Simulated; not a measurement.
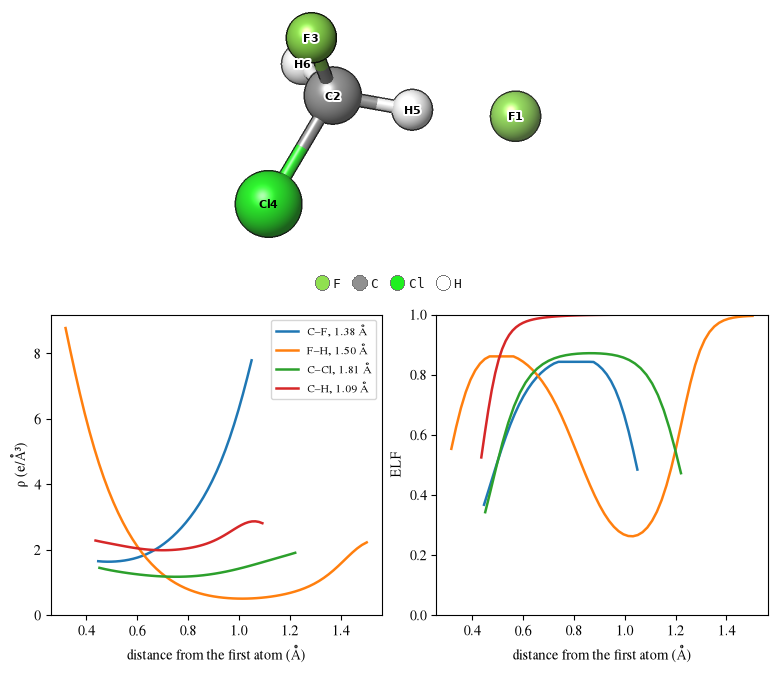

F···CH$_{2}$ClF (charge −1). Total electron density and electron localisation function along straight lines between neighbouring atoms. The curves leave out the atomic cores. The structure is drawn too.

The product side of a reaction path; geometry: PBE0-D4/def2-TZVPD.

Computed with RKS PBE0-D4/def2-TZVPPD.

Input

```
crystal:
  periodic: [false, false, false]
  atoms:
    - {symbol: F, position_ang: [0.546879, -2.181572, 0.446244]}
    - {symbol: C, position_ang: [-0.190465, 0.304385, -0.086805]}
    - {symbol: F, position_ang: [-0.370352, 0.537440, -1.431981]}
    - {symbol: Cl, position_ang: [0.929429, 1.578906, 0.541327]}
    - {symbol: H, position_ang: [0.227746, -0.749245, 0.125223]}
    - {symbol: H, position_ang: [-1.143337, 0.510185, 0.405992]}
basis:
  gaussian: {orbitals: "def2-TZVPPD.json"}
total_charge: -1
hamiltonian: {xc: pbe0, dispersion: d4}
output: {orbitals: {seedname: orbitals}}
```

Run with:

```sh
dft run in.yaml --threads 4 --pin off --events-out ev --progress --plain --max-ram 9574MiB
```

> Compare the contacts.

C–F (1.38 Å): ρ is about 2.1 e/Å³ halfway, with its minimum of 1.6 e/Å³ about 0.5 Å from C; the ELF peaks at about 0.85 between the atoms, as expected for a shared but strongly polarised pair.
F1···H5 (1.50 Å): the density falls to about 0.5 e/Å³ on the way; the ELF dips to about 0.25 between them.
C–Cl (1.81 Å): the density is about 1.3 e/Å³ at the midpoint; the ELF peaks at about 0.85 between the atoms, as expected for a shared electron pair.
C–H (1.09 Å): the density is about 2.1 e/Å³ at the midpoint; the ELF climbs to about 1 towards the hydrogen, as it does in any bond to H: an ordinary covalent bond to hydrogen.

Time and hardware: the PBE0-D4/def2-TZVPPD run behind this (6 atoms in its input) needed 1.8 s of wall time on 4 threads of Arm Neoverse V1. The host was shared with other jobs. The program was a development build.
